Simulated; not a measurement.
# Lattice dynamics of GePt (model cell, started as CsCl type)

How does GePt (model cell, started as CsCl type) vibrate, and is this structure a minimum?

Main program and level: unnamed code; DFT r2SCAN, scalar-relativistic, plane waves, PAW.

The structure was built from a prototype and need not be the compound's stable phase.

## (1) Starting point

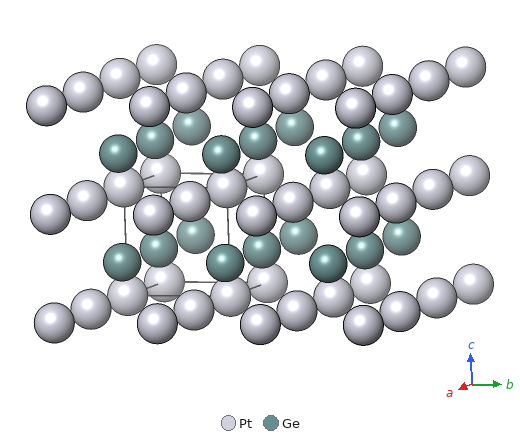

The starting structure, seen slightly off an axis (platinum light grey, germanium teal). 3×3×2 cells are drawn. Some periodic images of atoms are drawn too.

Coordinates:

```cif
data_structure
_symmetry_space_group_name_H-M 'P 1'
_symmetry_Int_Tables_number 1
_cell_length_a 3.1523
_cell_length_b 3.1523
_cell_length_c 3.1523
_cell_angle_alpha 90.000
_cell_angle_beta 90.000
_cell_angle_gamma 90.000
_cell_volume 31.33
loop_
_atom_site_label
_atom_site_type_symbol
_atom_site_fract_x
_atom_site_fract_y
_atom_site_fract_z
_atom_site_occupancy
Pt1 Pt 0.00000 0.00000 0.00000 1
Ge2 Ge 0.50000 0.50000 0.50000 1
```

## (2) Relaxation

Harmonic phonons are second derivatives at a point where the forces vanish, and they are wanted at zero stress, so atoms and cell are relaxed first.

The input, input.yaml:

```yaml
crystal:
  lattice:
    - [3.15233, 0.0, 0.0]
    - [0.0, 3.15233, 0.0]
    - [0.0, 0.0, 3.15233]
  atoms:
    - { symbol: Pt, position: [0.0, 0.0, 0.0] }
    - { symbol: Ge, position: [0.5, 0.5, 0.5] }
kpoints:
  mp_grid: { grid: [14, 14, 14] }
hamiltonian:
  xc: r2scan
scf:
  occupations: { method: gaussian, width: 0.1 }
output:
  forces: true
  stress: true
  eigenvalues: true
  write_density: true
  write_potential: true
  elf: true
  volumetric_format: npy
relax:
  adjacent_minimum: "off"
  f_tol: 0.005
  max_steps: 80
  cell: { stress_tol: 0.05 }
```

On the command line:

```sh
dft run input.yaml --threads 4 --pin off --max-ram 7168MiB --backend cpu --events-out ev --progress --plain --runs-dir out
```

Numbers of over 12 decimals in the logs are rounded to 6 here.

What it wrote:

```text
Engine: dft, aarch64-unknown-linux-gnu
Pseudopotentials: kind: paw
Pseudopotential: Pt, paw, valence charge 18, recommended cutoff 500 eV (meta_gga), Pt.paw
Pseudopotential: Ge, paw, valence charge 14, recommended cutoff 500 eV (meta_gga), Ge.paw
Functional definition: r2SCAN
  parameter k0 = 0.174
  parameter k1 = 0.065
  parameter a1 = 4.9479
  exchange = r2scan_x(k0 = k0, k1 = k1, a1 = a1)
  correlation = r2scan_c
Crystal: 2 atoms, lattice volume = 31.325 Å³
Basis set: ecut = 500 eV, 799 PW (Γ), exchange–correlation on 96×96×96 points (64 copies of the dense FFT grid, shifted against one another)
Bands: 20, of which v1, the nominal top of the filled ones, is band 16 counted from 1 (15 counted from 0)
Symmetry: 48 space group operations
Space group: Pm-3m (ITA 221), of the structure as read, at distance tolerance 3.2e-5 Å
k-points: 120 of 2744
Non-local potential: Pt, projectors of the file, l = 0: 3, l = 1: 2, l = 2: 2, l = 3: 1
Non-local potential: Ge, projectors of the file, l = 0: 2, l = 1: 2, l = 2: 3, l = 3: 1
PAW form: soft (Blöchl's): semilocal exchange-correlation on the pseudo side does not see the compensation charge
PAW frozen core: Pt, regenerated for the run's functional (the file was generated under x = pbe(κ = 0.804, μ = 0.219515), c = pbe(β = 0.066725))
PAW frozen core: Ge, regenerated for the run's functional (the file was generated under x = pbe(κ = 0.804, μ = 0.219515), c = pbe(β = 0.066725))
PAW one-centre angular grid: Pt, 590 points (default); XC on 160 Gauss nodes
PAW one-centre angular grid: Ge, 590 points (default); XC on 160 Gauss nodes
Initial density: superposition of atomic densities (neutral atoms: chi_scale 0, normalization atom), corrected by the library's trained network
Initial wavefunctions: pseudopotential atomic-orbital guess
Functional: x = r2scan, c = r2scan; τ floored in thin density (d = 2e-4 eV/Å³)
SCF iter   1: F=—  HF=-16839.728870 eV  |F-HF|=—  |Δ(HF+E_count)|=         —  Δρ=1.10e-2  dr2=3.15e-2  dr2_τ=1.08e-2  ethr=1.77e-3  ⟨swp⟩=5.3  Hψ=9851  notcnv=0
preconditioner: auto → none  [metal: Δε(μ)=0.036 eV  Ē_g=18.845 eV  σ=0.100 eV  W_gap=0.20  n_scr=6 (ndim 8)  ℏωp=32.5 eV  f_vac=0.000  D(μ)=0.65/eV (n_scr^D=0)  sad-step TF]
SCF iter   2: F=—  HF=-16839.739848 eV  |F-HF|=—  |Δ(HF+E_count)|=   1.10e-2  Δρ=4.32e-3  dr2=3.47e-3  dr2_τ=8.70e-4  ethr=9.85e-5  ⟨swp⟩=2.0  Hψ=5216  notcnv=0  defer=11
SCF iter   3: F=—  HF=-16839.740496 eV  |F-HF|=—  |Δ(HF+E_count)|=   6.49e-4  Δρ=1.71e-3  dr2=6.42e-4  dr2_τ=9.39e-5  ethr=1.08e-5  ⟨swp⟩=2.0  Hψ=3150  notcnv=0  defer=11
SCF iter   4: F=—  HF=-16839.740544 eV  |F-HF|=—  |Δ(HF+E_count)|=   4.77e-5  Δρ=7.87e-4  dr2=1.97e-4  dr2_τ=2.51e-5  ethr=2.01e-6  ⟨swp⟩=2.0  Hψ=3788  notcnv=0  defer=11
SCF iter   5: F=—  HF=-16839.740522 eV  |F-HF|=—  |Δ(HF+E_count)|=   2.18e-5  Δρ=3.92e-4  dr2=4.66e-5  dr2_τ=1.34e-6  ethr=6.15e-7  ⟨swp⟩=1.9  Hψ=3551  notcnv=0  defer=11
SCF iter   6: F=—  HF=-16839.740524 eV  |F-HF|=—  |Δ(HF+E_count)|=   1.61e-6  Δρ=1.14e-4  dr2=3.89e-6  dr2_τ=8.58e-8  ethr=1.46e-7  ⟨swp⟩=2.4  Hψ=3350  notcnv=0  defer=11
SCF iter   7: F=—  HF=-16839.740524 eV  |F-HF|=—  |Δ(HF+E_count)|=   2.62e-7  Δρ=1.73e-5  dr2=1.18e-7  dr2_τ=2.43e-9  ethr=1.22e-8  ⟨swp⟩=2.0  Hψ=3214  notcnv=0  defer=11
SCF iter   8: F=-16839.740524 eV  HF=-16839.740524 eV  |F-HF|=1.75e-10  |Δ(HF+E_count)|=   1.23e-8  Δρ=1.10e-6  dr2=4.25e-10  dr2_τ=3.18e-11  ethr=3.13e-10  ⟨swp⟩=7.5  Hψ=13533  notcnv=0
SCF 1 converged in 8 iterations: F = -16839.740524 eV  dr2 = 4.25e-10
  greatest PAW one-centre occupation: 1.000 electrons in one spin orbital (limit 2), on the Pt atom at site 0 (counted from 0), in its partial waves of l = 0
relax step   1: F+E_penalty+E_count = -16839.74052416 eV  Δ(F+E_penalty+E_count) = +0.000e0 eV  max|allowed force component| = 1.847e-29 eV/Å  Δτ_max = 0.0000 Å  P = +0.748 GPa  Ω = 31.325 Å³  (8 SCF iters, dr2 threshold 1.00e-7 eV, accepted)
Crystal: 2 atoms, lattice volume = 31.603 Å³
Initial density: handed on by an earlier stage of this run
Initial wavefunctions: those handed on with the density
iter 1 solved again at ethr=1.70e-6 eV; its pass at ethr=3.10e-3 eV (dr2=5.45e-4 eV) is discarded
SCF iter   1: F=—  HF=-16839.737285 eV  |F-HF|=—  |Δ(HF+E_count)|=         —  Δρ=1.20e-3  dr2=6.49e-4  dr2_τ=2.60e-3  ethr=1.70e-6  ⟨swp⟩=2.0  Hψ=12496  notcnv=0
preconditioner: auto → none  [metal: Δε(μ)=0.016 eV  Ē_g=18.686 eV  σ=0.100 eV  W_gap=0.09  n_scr=6 (ndim 8)  ℏωp=32.4 eV  f_vac=0.000  D(μ)=0.64/eV (n_scr^D=0)]
SCF iter   2: F=—  HF=-16839.740616 eV  |F-HF|=—  |Δ(HF+E_count)|=   3.33e-3  Δρ=1.33e-3  dr2=7.52e-4  dr2_τ=1.35e-4  ethr=1.70e-6  ⟨swp⟩=2.0  Hψ=4209  notcnv=0
SCF iter   3: F=—  HF=-16839.740440 eV  |F-HF|=—  |Δ(HF+E_count)|=   1.75e-4  Δρ=3.31e-4  dr2=2.26e-5  dr2_τ=1.95e-6  ethr=1.70e-6  ⟨swp⟩=2.0  Hψ=2990  notcnv=0
SCF iter   4: F=—  HF=-16839.740441 eV  |F-HF|=—  |Δ(HF+E_count)|=   1.03e-6  Δρ=1.26e-4  dr2=4.90e-6  dr2_τ=5.24e-7  ethr=7.07e-8  ⟨swp⟩=2.0  Hψ=4316  notcnv=0
SCF iter   5: F=—  HF=-16839.740440 eV  |F-HF|=—  |Δ(HF+E_count)|=   9.42e-7  Δρ=7.03e-5  dr2=1.49e-6  dr2_τ=7.75e-8  ethr=1.53e-8  ⟨swp⟩=2.0  Hψ=3883  notcnv=0
SCF iter   6: F=—  HF=-16839.740440 eV  |F-HF|=—  |Δ(HF+E_count)|=   2.20e-7  Δρ=3.60e-5  dr2=3.91e-7  dr2_τ=2.22e-8  ethr=4.65e-9  ⟨swp⟩=1.0  Hψ=2400  notcnv=0
SCF iter   7: F=-16839.740440 eV  HF=-16839.740440 eV  |F-HF|=2.16e-8  |Δ(HF+E_count)|=   6.10e-8  Δρ=1.20e-5  dr2=4.07e-8  dr2_τ=2.32e-9  ethr=6.25e-10  ⟨swp⟩=7.0  Hψ=13198  notcnv=0
SCF 2 converged in 7 iterations: F = -16839.740440 eV  dr2 = 4.07e-8
relax step   2: F+E_penalty+E_count = -16839.74044006 eV  Δ(F+E_penalty+E_count) = +8.410e-5 eV  max|allowed force component| = 4.996e-30 eV/Å  Δτ_max = 0.0000 Å  P = -0.690 GPa  Ω = 31.603 Å³  energy of the carried Pulay correction = -1.237e-4 eV  (7 SCF iters, dr2 threshold 2.00e-7 eV, accepted)
Crystal: 2 atoms, lattice volume = 31.469 Å³
iter 1 solved again at ethr=3.90e-7 eV; its pass at ethr=3.10e-3 eV (dr2=1.25e-4 eV) is discarded
SCF iter   1: F=—  HF=-16839.740076 eV  |F-HF|=—  |Δ(HF+E_count)|=         —  Δρ=5.54e-4  dr2=1.40e-4  dr2_τ=6.01e-4  ethr=3.90e-7  ⟨swp⟩=2.0  Hψ=12191  notcnv=0
preconditioner: auto → none  [metal: Δε(μ)=0.024 eV  Ē_g=18.726 eV  σ=0.100 eV  W_gap=0.14  n_scr=6 (ndim 8)  ℏωp=32.4 eV  f_vac=0.000  D(μ)=0.64/eV (n_scr^D=0)]
SCF iter   2: F=—  HF=-16839.740828 eV  |F-HF|=—  |Δ(HF+E_count)|=   7.52e-4  Δρ=6.10e-4  dr2=1.57e-4  dr2_τ=2.85e-5  ethr=3.90e-7  ⟨swp⟩=2.0  Hψ=4205  notcnv=0
SCF iter   3: F=—  HF=-16839.740792 eV  |F-HF|=—  |Δ(HF+E_count)|=   3.64e-5  Δρ=1.49e-4  dr2=4.22e-6  dr2_τ=4.01e-7  ethr=3.90e-7  ⟨swp⟩=2.0  Hψ=2980  notcnv=0
SCF iter   4: F=—  HF=-16839.740792 eV  |F-HF|=—  |Δ(HF+E_count)|=   3.34e-7  Δρ=6.52e-5  dr2=1.30e-6  dr2_τ=1.27e-7  ethr=1.32e-8  ⟨swp⟩=2.0  Hψ=4318  notcnv=0
SCF iter   5: F=—  HF=-16839.740792 eV  |F-HF|=—  |Δ(HF+E_count)|=   2.61e-7  Δρ=3.36e-5  dr2=3.37e-7  dr2_τ=1.64e-8  ethr=4.08e-9  ⟨swp⟩=2.0  Hψ=4121  notcnv=0
SCF iter   6: F=-16839.740792 eV  HF=-16839.740792 eV  |F-HF|=4.71e-8  |Δ(HF+E_count)|=   5.00e-8  Δρ=1.63e-5  dr2=7.95e-8  dr2_τ=4.23e-9  ethr=6.25e-10  ⟨swp⟩=7.0  Hψ=13126  notcnv=0
SCF 3 converged in 6 iterations: F = -16839.740792 eV  dr2 = 7.95e-8
relax step   3: F+E_penalty+E_count = -16839.74079166 eV  Δ(F+E_penalty+E_count) = -3.516e-4 eV  max|allowed force component| = 2.925e-30 eV/Å  Δτ_max = 0.0000 Å  P = -0.007 GPa  Ω = 31.469 Å³  energy of the carried Pulay correction = -6.420e-5 eV  (6 SCF iters, dr2 threshold 2.00e-7 eV, accepted)
Initial wavefunctions: pseudopotential atomic-orbital guess (no wavefunctions were taken with the density)
iter 1 solved again at ethr=6.64e-9 eV; its pass at ethr=3.10e-3 eV (dr2=2.13e-6 eV) is discarded
SCF iter   1: F=—  HF=-16839.740857 eV  |F-HF|=—  |Δ(HF+E_count)|=         —  Δρ=1.86e-5  dr2=8.58e-8  dr2_τ=4.93e-8  ethr=6.64e-9  ⟨swp⟩=3.4  Hψ=17191  notcnv=0
preconditioner: auto → none  [metal: Δε(μ)=0.025 eV  Ē_g=18.723 eV  σ=0.100 eV  W_gap=0.14  n_scr=6 (ndim 8)  ℏωp=32.4 eV  f_vac=0.000  D(μ)=0.63/eV (n_scr^D=0)]
SCF iter   2: F=—  HF=-16839.740857 eV  |F-HF|=—  |Δ(HF+E_count)|=   1.55e-9  Δρ=1.04e-5  dr2=4.14e-8  dr2_τ=9.64e-9  ethr=2.68e-10  ⟨swp⟩=2.0  Hψ=4199  notcnv=0
SCF iter   3: F=—  HF=-16839.740857 eV  |F-HF|=—  |Δ(HF+E_count)|=   5.06e-9  Δρ=5.52e-6  dr2=5.38e-9  dr2_τ=1.20e-9  ethr=1.29e-10  ⟨swp⟩=2.0  Hψ=3076  notcnv=0
SCF iter   4: F=—  HF=-16839.740857 eV  |F-HF|=—  |Δ(HF+E_count)|=   1.42e-9  Δρ=1.81e-6  dr2=4.32e-10  dr2_τ=1.29e-10  ethr=1.68e-11  ⟨swp⟩=2.8  Hψ=4032  notcnv=0
SCF iter   5: F=-16839.740857 eV  HF=-16839.740857 eV  |F-HF|=1.46e-11  |Δ(HF+E_count)|=  3.89e-10  Δρ=4.01e-7  dr2=1.68e-11  dr2_τ=6.22e-12  ethr=1.00e-12  ⟨swp⟩=4.0  Hψ=11937  notcnv=0
SCF 4 converged in 5 iterations: F = -16839.740857 eV  dr2 = 1.68e-11
relax step   4: F+E_penalty+E_count = -16839.74085652 eV  Δ(F+E_penalty+E_count) = -6.486e-5 eV  max|allowed force component| = 2.761e-30 eV/Å  Δτ_max = 0.0000 Å  P = -0.005 GPa  Ω = 31.469 Å³  stress off target by 4.56e-3 GPa  SCF on the basis re-selected at this cell (its energy is not comparable with the rows above)  (5 SCF iters)
basis re-selected at this cell: Δ(F+E_penalty+E_count) = -6.486e-5 eV, ΔP = +0.002 GPa vs the last step (what re-selecting the basis moved, of the pressure what is left beyond the Pulay correction that the steps carried, after the strain that the cell walked since its last selection, with what the two solves' SCF thresholds leave and, on support functions, any second-order correction that the steps lacked; it is no m [...]
SCF converged after 5 iterations
Free energy (F): -16839.740857 eV
Harris-Foulkes:  -16839.740857 eV  (|F-HF|=1.46e-11)
Internal energy: -16839.737685 eV  (E = F + TS)
E sigma→0 (E₀):  -16839.739271 eV
Entropy (-TS):   -0.003171 eV (-1.586 meV/atom)
Fermi energy:    18.241920 eV
--- Per-component energies (eV) ---
  E_band       = -266.896353
  E_kinetic    = 750.961599
  E_local      = -3546.307425  (includes V_loc(G=0)·N_el)
  E_nonlocal   = 621.638877
  E_hartree    = 1454.817247
  E_xc         = -319.833693
  E_vxc        = -407.058174  (∫ρ·V_xc dr)
  E_paw        = -11513.365395  (= ΣΔE_a)
  E_vpaw       = -621.638375  (= ΣTr[D̂ρ^β])
  E_aug_tail   = 0.000173  (compensation charges beyond the density's cutoff)
  E_vtau       = 25.872509  (kinetic-family band-sum trace: ∫τ·v_τ [+ j·A + Jᵃ·Aᵃ] dr)
  E_ewald      = -4286.331809
  E_core_change = -1.317260  (= ΣΔE_core)
  E_smearing   = -0.003171  (= −TS)
  E_closure    = -0.000000  (closes the sum)
  Σ components = -16839.740857   (vs F -16839.740857, Δ=0.00e0)
--- Forces (eV/Å), atoms counted from 1 ---
  atom   1  Pt    -0.00000000    -0.00000000     0.00000000
  atom   2  Ge     0.00000000     0.00000000    -0.00000000
  max |Σ_I F_I| component: 5.00e-30 eV/Å
--- Stress (GPa, compression-positive) ---
       -0.004556       0.000000      -0.000000
        0.000000      -0.004556      -0.000000
       -0.000000      -0.000000      -0.004556
  P = ⅓ Tr σ = -0.0046 GPa (-0.046 kbar)
--- Band table (eV; the first three rows and the last of 120) ---
  k-point 0: bands = [... 12 lower, 15.7263, 15.7263, 15.7263, 20.0610, 20.0610, 20.0610, 23.4134, 28.7493]
  k-point 1: bands = [... 12 lower, 15.5942, 15.5942, 15.7317, 19.4021, 20.2810, 20.2810, 23.9667, 28.5867]
  k-point 2: bands = [... 12 lower, 15.2711, 15.2711, 15.7468, 18.2235, 20.8688, 20.8688, 24.8293, 28.1569]
  k-point 119: bands = [... 12 lower, 12.6647, 16.8436, 16.8436, 20.8387, 20.8387, 20.8387, 22.5861, 22.5861]
--- Relaxed structure (3 steps of the walk, 3 accepted, 1 SCFs on fresh bases) ---
  F+E_penalty+E_count = -16839.74085652 eV   max|allowed force component| = 2.761e-30 eV/Å   (the final SCF, on the basis selected at the relaxed cell)
  cell:  # Å, volume = 31.4691 Å³
    - [3.157146, 0, 0]
    - [0, 3.157146, 0]
    - [0.0, 0, 3.157146]
  atoms:
    - { symbol: Pt, position: [0, 0, 0] }
    - { symbol: Ge, position: [0.5, 0.5, 0.5] }
```

Run time: 17 s. Hardware: 4 threads of Arm Neoverse N1, shared host; peak memory 0.47 GiB; 65 s of CPU time.

The steps of the relaxation:

```tsv
step	energy less that of the first step (eV)	largest force component (eV/Å)	pressure (GPa)	volume (Å³)
1	0.0000	0.0000	0.75	31.33
2	0.0001	0.0000	-0.69	31.60
3	-0.0003	0.0000	-0.01	31.47
4*	-0.0003	0.0000	0.00	31.47
```

Relaxation steps marked * repeat the geometry before them on a plane-wave basis chosen anew for their cell, so energy and pressure can jump there.

Forces are held to the 48 operations that the run works with; a distortion that breaks them can't arise in this run.

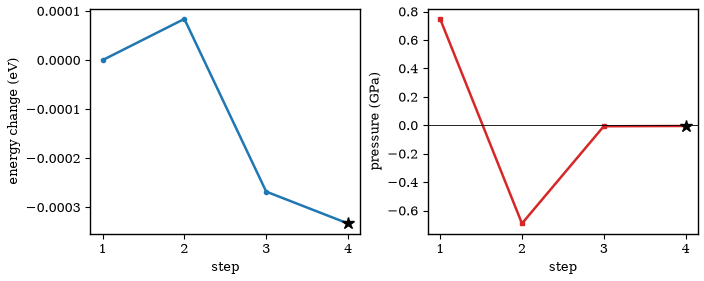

Energy and pressure along the relaxation. Stars mark steps on a basis chosen anew.

```tsv
conventional cell, symmetrised	before	after	change
a (Å)	3.152	3.157	+0.2 %
b (Å)	3.152	3.157	+0.2 %
c (Å)	3.152	3.157	+0.2 %
volume (Å³/atom)	15.66	15.73	+0.5 %
```

The relaxed structure:

```cif
data_structure
_symmetry_space_group_name_H-M 'P 1'
_symmetry_Int_Tables_number 1
_cell_length_a 3.1571
_cell_length_b 3.1571
_cell_length_c 3.1571
_cell_angle_alpha 90.000
_cell_angle_beta 90.000
_cell_angle_gamma 90.000
_cell_volume 31.47
loop_
_atom_site_label
_atom_site_type_symbol
_atom_site_fract_x
_atom_site_fract_y
_atom_site_fract_z
_atom_site_occupancy
Pt1 Pt 0.00000 0.00000 0.00000 1
Ge2 Ge 0.50000 0.50000 0.50000 1
```

Numbers from this step:

| Quantity | Value |
| --- | --- |
| pressure | -0.004556 GPa |
| volume per atom | 15.73 Å³ |
| gap on the k-mesh | 0 eV |

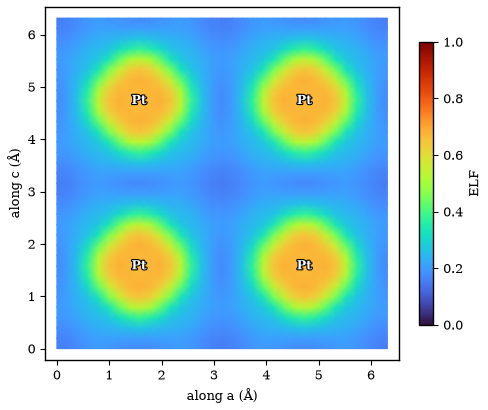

ELF in the ac plane at fractional y = 0.000, with atoms of Pt within 0.2 Å of it. It is the smooth field of the valence electrons, not physical close to the nuclei. The map starts off the cell's origin, so that atoms lie inside it.

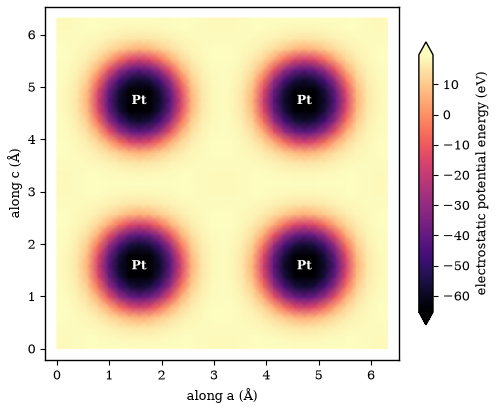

Electrostatic potential energy in the ac plane at fractional y = 0.000, with atoms of Pt within 0.2 Å of it. With pseudopotentials it is smooth inside the atoms' cores, unlike the true potential. The map starts off the cell's origin, so that atoms lie inside it.

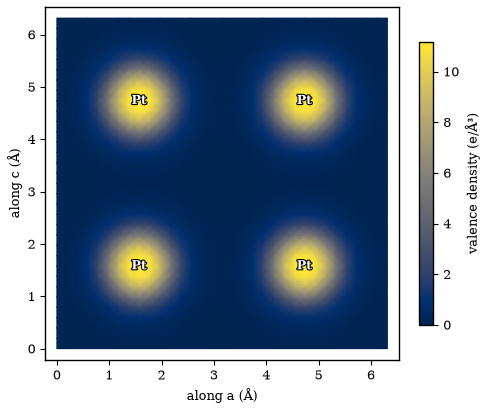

Valence density in the ac plane at fractional y = 0.000, with atoms of Pt within 0.2 Å of it. It is the smooth field of the valence electrons, not physical close to the nuclei. The map starts off the cell's origin, so that atoms lie inside it.

In this step the volume went from 15.66 to 15.73 Å³/atom.

## (3) Tight relaxation

Phonons need a cell at rest on their own settings, so the relaxation is repeated with tight tolerances on forces and stress on the k mesh and occupations of the first response run.

The input, input.yaml:

```yaml
crystal:
  lattice:
    - [3.1571456531, 0.0, 0.0]
    - [0.0, 3.1571456531, 0.0]
    - [0.0, 0.0, 3.1571456531]
  atoms:
    - { symbol: Pt, position: [0.0, 0.0, 0.0] }
    - { symbol: Ge, position: [0.5, 0.5, 0.5] }
kpoints:
  mp_grid: { grid: [16, 16, 16] }
hamiltonian:
  xc: r2scan
scf:
  occupations: { method: methfessel_paxton, width: 0.2 }
output:
  forces: true
  stress: true
  eigenvalues: true
relax:
  adjacent_minimum: "off"
  f_tol: 0.001
  max_steps: 60
  cell: { stress_tol: 0.01 }
```

What it wrote:

```text
[...]
Crystal: 2 atoms, lattice volume = 31.469 Å³
Basis set: ecut = 500 eV, 799 PW (Γ), exchange–correlation on 96×96×96 points (64 copies of the dense FFT grid, shifted against one another)
Bands: 20, of which v1, the nominal top of the filled ones, is band 16 counted from 1 (15 counted from 0)
Symmetry: 48 space group operations
[...]
k-points: 165 of 4096
[...]
k-point 164: bands = [... 12 lower, 12.6679, 16.8478, 16.8478, 20.8422, 20.8422, 20.8422, 22.5911, 22.5911]
--- Relaxed structure (3 steps of the walk, 3 accepted, 1 SCFs on fresh bases) ---
[...]
cell:  # Å, volume = 31.4631 Å³
    - [3.156947, 0, 0]
    - [0, 3.156947, 0]
    - [0, 0, 3.156947]
  atoms:
    - { symbol: Pt, position: [0, 0, 0] }
    - { symbol: Ge, position: [0.5, 0.5, 0.5] }
[key lines of the parts left out:]
SCF converged after 5 iterations
Free energy (F): -16839.736733 eV
Fermi energy:    18.240030 eV
P = ⅓ Tr σ = -0.0001 GPa (-0.001 kbar)
```

It took 20 s on 4 threads; peak memory 0.5 GiB.

Little changed from the start: no atom moved by 0.005 Å and no cell edge by 0.1 %.

This step gave:

```
pressure : -6.07e-5 GPa
```

The forces vanish by symmetry and the pressure is 0.000 GPa, within the tolerances set. The cell now holds 15.73 Å³/atom.

[end of part 1 of 2]

[Logs are printed without paths, hosts, clocks, repeated set-up lines and the standing remarks that a program may print on its own settings, such as how far it seeks lower states.]

[Hosts, paths, dates, database ids (printed as entryN), source tags and the programs' standing remarks are cut or masked in the printed files.]
